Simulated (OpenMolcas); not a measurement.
**A workflow on PO2 (phosphorus dioxide)**

Aim: the energy (UHF/STO-3G), then the energy (CASSCF(5,5)/STO-3G), then a single-point energy (CASPT2(5,5)/STO-3G), then a single-point energy (SC-NEVPT2(5,5)/STO-3G) of PO2 (phosphorus dioxide). 

The calculation is run with OpenMolcas 26.06.

2 further runs of the same task are left out: 1 for a known fault of the program, 1 set aside as unsound or not needed.

### 1 The system as given

PO2: 3 atoms, total charge 0, spin state doublet. SMILES: `[O]P=O`. The O1–P2 distance was set to 2.196 Å, away from the relaxed value.

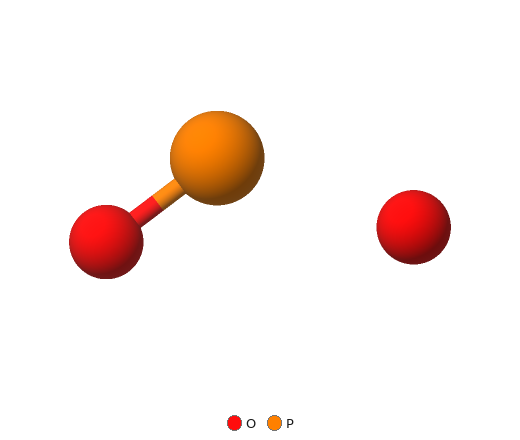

Viewed from a chosen angle; oxygen red, phosphorus orange.

### 2 A single-point energy at UHF/STO-3G (run 1)

The input, step1.inp:

```
&GATEWAY
  BasLib
  $CurrDir
  Coord
  3
  angstrom
  O        0.699534       1.800949       0.582569
  P       -0.403940       0.077030      -0.212130
  O        0.072230      -1.303340      -0.105540
  Basis
  STO-3G
  Group
  NoSym

&SEWARD

&SCF
  UHF
  Spin
  2
  Scramble
  0.25
  PrOrbitals
  1 1
```

The basis set STO-3G is read from a file made from the Basis Set Exchange's data (not shown).

Launch:

```bash
$ export MOLCAS_MEM=1860
$ pymolcas step1.inp > step1.log
```

Log:

```text
--- Start Module: gateway ---
[...]
--- Stop Module: gateway /rc=_RC_ALL_IS_WELL_ ---
--- Start Module: seward ---
[...]
      Basis functions           19
--- Stop Module: seward /rc=_RC_ALL_IS_WELL_ ---
--- Start Module: scf ---
[...]
       Convergence after 109 Iterations
[...]
::    Total SCF energy                               -484.4474638728
[...]
      Total spin, S                                     0.9527492386
[...]
      Total electronic charge=   31.000000
      Total            charge=   -0.000000
[...]
      Dipole Moment (debye):
      Origin of the operator (angstrom)=   -0.0027    0.1643    0.0168
                   X= -5.5942E-01               Y=  7.4339E-02               Z= -2.9744E-01           Total=  6.3793E-01
      Quadrupole Moment (debye*angstrom):
[...]
--- Stop Module: scf /rc=_RC_ALL_IS_WELL_ ---
[...]
```

Run time: 4.2 s. Hardware: 1 thread of Arm Neoverse V1, shared host; peak memory 0.37 GiB.

### 3 A single-point energy at CASSCF(5,5)/STO-3G (run 2)

The input, step2.input:

```
&GATEWAY
BasLib
$CurrDir
Coord
3
angstrom
O        0.699534       1.800949       0.582569
P       -0.403940       0.077030      -0.212130
O        0.072230      -1.303340      -0.105540
Basis
STO-3G
Group
NoSym
&SEWARD
&RASSCF
FileOrb
$CurrDir/step1.UnaOrb
Spin
2
Nactel
5 0 0
Inactive
13
Ras2
5
OrbListing
Nothing
OrbAppear
Compact
```

The basis set STO-3G is read from a file made from the Basis Set Exchange's data (not shown).

Launch:

```bash
$ export MOLCAS_MEM=1860
$ pymolcas step2.input > step2.log
```

Log:

```text
--- Start Module: gateway ---
[...]
--- Stop Module: gateway /rc=_RC_ALL_IS_WELL_ ---
--- Start Module: seward ---
[...]
      Basis functions           19
--- Stop Module: seward /rc=_RC_ALL_IS_WELL_ ---
--- Start Module: rasscf ---
[...]
      Number of active orbitals                  5
[...]
      Spin quantum number                      0.5
[...]
      Active orbitals                            5
[...]
      Number of CSFs                            75
[...]
      Number of root(s) required                 1
[...]
      Convergence after 11 iterations
[...]
      printout of CI-coefficients larger than  0.05 for root  1
      energy=    -484.553975
      conf/sym  11111     Coeff  Weight
             1  22u00  -0.86162 0.74239
             6  2udu0   0.19977 0.03991
            16  2uud0   0.11479 0.01318
            30  20u20  -0.34027 0.11578
            41  02u02  -0.26556 0.07052
            63  0udu2   0.06086 0.00370
[...]
      Natural orbitals and occupation numbers for root  1
      sym 1:   1.824752   1.685991   1.000095   0.313916   0.175246
      ************************************************************************************************************************
      *                                                    Final results                                                     *
[...]
::    RASSCF root number  1 Total energy:   -484.55397455
[...]
      Total electronic charge=   31.000000
      Total            charge=   -0.000000
[...]
      Dipole Moment (debye):
      Origin of the operator (angstrom)=   -0.0027    0.1643    0.0168
                   X= -3.9707E-01               Y=  2.8095E-01               Z= -1.8590E-01           Total=  5.2073E-01
      Quadrupole Moment (debye*angstrom):
[...]
--- Stop Module: rasscf /rc=_RC_ALL_IS_WELL_ ---
[...]
```

Run time: 1.9 s. Hardware: 1 thread of Arm Neoverse V1, shared host; peak memory 0.37 GiB.

### 4 The energy at CASPT2(5,5)/STO-3G (run 3)

The input, step3.input:

```
* O2P CASPT2

&GATEWAY
 BasLib=$CurrDir
 Coord
 3
 angstrom
 O        0.699534       1.800949       0.582569
 P       -0.403940       0.077030      -0.212130
 O        0.072230      -1.303340      -0.105540
 Basis=STO-3G
 Group=NoSym

&SEWARD

&RASSCF
 FileOrb=$CurrDir/step2.RasOrb
 Spin=2
 Nactel=5 0 0
 Inactive=13
 Ras2=5
 OrbListing=Nothing
 OrbAppear=Compact

&CASPT2
 Imaginary=0.1
 Frozen=7
```

The basis set STO-3G is read from a file made from the Basis Set Exchange's data (not shown).

Launch:

```bash
$ export MOLCAS_MEM=1860
$ pymolcas step3.input > step3.log
```

Log:

```text
--- Start Module: gateway ---

                                              &GATEWAY

                       available to each process: 1.9 GB of memory, 1 thread

 Basis Set     1 Label: O.STO-3G
 Basis set is read from library:.
 basistype.tbl is not found

 Basis Set     2 Label: P.STO-3G
 Basis set is read from library:.
 basistype.tbl is not found

 Basis Set     3 Label: O.STO-3G
 Basis set is read from library:.
 basistype.tbl is not found

++    Symmetry information:
      ---------------------

                    Character Table for C1

                             E
                    a        1  x, y, xy, Rz, z, xz, Ry, yz, Rx, I
--

++    Basis set information:
      ----------------------

      Basis set label: O.STO-3G.........

[... 116 lines left out ...]
      Nuclear repulsion energy =   82.74353795
[... 84 lines left out ...]
      Note: transformation to natural orbitals
[... 4 lines left out ...]
      conf/sym  11111     Coeff  Weight
[... 15 lines left out ...]
++    Final optimization conditions:
[... 16 lines left out ...]
::    RASSCF root number  1 Total energy:   -484.55397456
[... 57 lines left out ...]
      Natural orbitals for root   1 are written to the RASORB.1 file
[... 53 lines left out ...]
      Imaginary shift                            0.10
[... 11 lines left out ...]
++ CASPT2 computation for group   1

********************************************************************************
 Multi-State initialization phase begins for group   1
--------------------------------------------------------------------------------
********************************************************************************
 Compute H0 matrices for state    1
--------------------------------------------------------------------------------
--------------------------------------------------------------------------------
 H0 matrices have been computed.

********************************************************************************
  CASPT2 EQUATION SOLUTION
--------------------------------------------------------------------------------
 Invalid disk address                    -8
 I/O error in DaFile_checkarg
 Unit =                    45

--- Stop Module: caspt2 /rc=-6 ---

.########################.
.# Non-zero return code #.
.########################.

    Timing: Wall=1.57 User=1.16 System=0.40
```

Run time: 1.8 s. Hardware: 1 thread of Arm Neoverse V1, shared host; peak memory 0.37 GiB.

The run ended with an error.

### 5 The energy at SC-NEVPT2(5,5)/STO-3G (run 4)

The input, step4.input:

```
>>> EXPORT MOLCAS_PRINT=2
&GATEWAY
BasLib = $CurrDir
Coord
3
angstrom
O        0.699534       1.800949       0.582569
P       -0.403940       0.077030      -0.212130
O        0.072230      -1.303340      -0.105540
Basis = STO-3G
Group = NoSym
&SEWARD
&RASSCF
FileOrb = $CurrDir/step2.RasOrb
Spin = 2
Nactel = 5 0 0
Inactive = 13
Ras2 = 5
OrbListing = Nothing
OrbAppear = Compact
&CASPT2
SC-NEVPT2
Frozen = 7
```

The basis set STO-3G is read from a file made from the Basis Set Exchange's data (not shown).

Launch:

```bash
$ export MOLCAS_MEM=1860
$ pymolcas step4.input > step4.log
```

Log:

```text
--- Start Module: gateway ---
[...]
--- Stop Module: gateway /rc=_RC_ALL_IS_WELL_ ---
[...]
      Basis functions           19
[...]
--- Start Module: rasscf ---
[...]
      Number of active orbitals                  5
[...]
      Spin quantum number                      0.5
[...]
      Active orbitals                            5
[...]
      Number of CSFs                            75
[...]
      Number of root(s) required                 1
[...]
      Convergence after  4 iterations
[...]
      printout of CI-coefficients larger than  0.05 for root  1
      energy=    -484.553975
      conf/sym  11111     Coeff  Weight
             1  22u00  -0.86162 0.74239
             6  2udu0   0.19977 0.03991
            16  2uud0   0.11479 0.01318
            30  20u20  -0.34027 0.11578
            41  02u02  -0.26556 0.07052
            63  0udu2   0.06086 0.00370
[...]
      Natural orbitals and occupation numbers for root  1
      sym 1:   1.824751   1.685989   1.000095   0.313918   0.175247
      ************************************************************************************************************************
      *                                                    Final results                                                     *
[...]
::    RASSCF root number  1 Total energy:   -484.55397456
[...]
      Total electronic charge=   31.000000
      Total            charge=   -0.000000
[...]
      Dipole Moment (debye):
      Origin of the operator (angstrom)=   -0.0027    0.1643    0.0168
                   X= -3.9709E-01               Y=  2.8097E-01               Z= -1.8590E-01           Total=  5.2075E-01
      Quadrupole Moment (debye*angstrom):
[...]
--- Stop Module: rasscf /rc=_RC_ALL_IS_WELL_ ---
--- Start Module: caspt2 ---
[...]
 ###    WARNING: User changed nr of frozen orbitals.                         ###
 ###############################################################################
[...]
      E2 (Variational):          -0.0519077805
[...]
      E2 (Variational):          -0.0516210896
      Total energy:            -484.6055956449
[...]
      Reference weight:           0.97140
[...]
::    SC-NEVPT2 Root  1     Total energy:   -484.60559564
[...]
--- Stop Module: caspt2 /rc=_RC_ALL_IS_WELL_ ---
[...]
```

It took 1.8 s on 1 thread of Arm Neoverse V1, shared host; peak memory 0.37 GiB.

### 6 What came out

```
                                                    quantity                value
                             run 1, UHF/STO-3G: total energy        -484.44746 Eh
                            run 1, UHF/STO-3G: dipole moment               0.64 D
       run 1, UHF/STO-3G: HOMO energy (highest over α and β)             -5.41 eV
        run 1, UHF/STO-3G: LUMO energy (lowest over α and β)              6.24 eV
                                     run 1, UHF/STO-3G: ⟨S²⟩                1.860
                     run 2, CASSCF(5,5)/STO-3G: total energy        -484.55397 Eh
   run 2, CASSCF(5,5)/STO-3G: dipole moment (CASSCF density)               0.52 D
                  run 4, SC-NEVPT2(5,5)/STO-3G: total energy        -484.60560 Eh
run 4, SC-NEVPT2(5,5)/STO-3G: dipole moment (CASSCF density)               0.52 D
                                   run 3, CASPT2(5,5)/STO-3G  no result (crashed)
```

In words: ⟨S²⟩ (run 1, UHF/STO-3G) is 1.86 where a pure doublet has 0.75: the reference is spin-contaminated. The run (run 1, UHF/STO-3G) may have ended on a state above the lowest. Mulliken charges (run 1, UHF/STO-3G) run from -0.35 on O3 to +0.47 on P2. 1 of the 4 runs did not end normally.
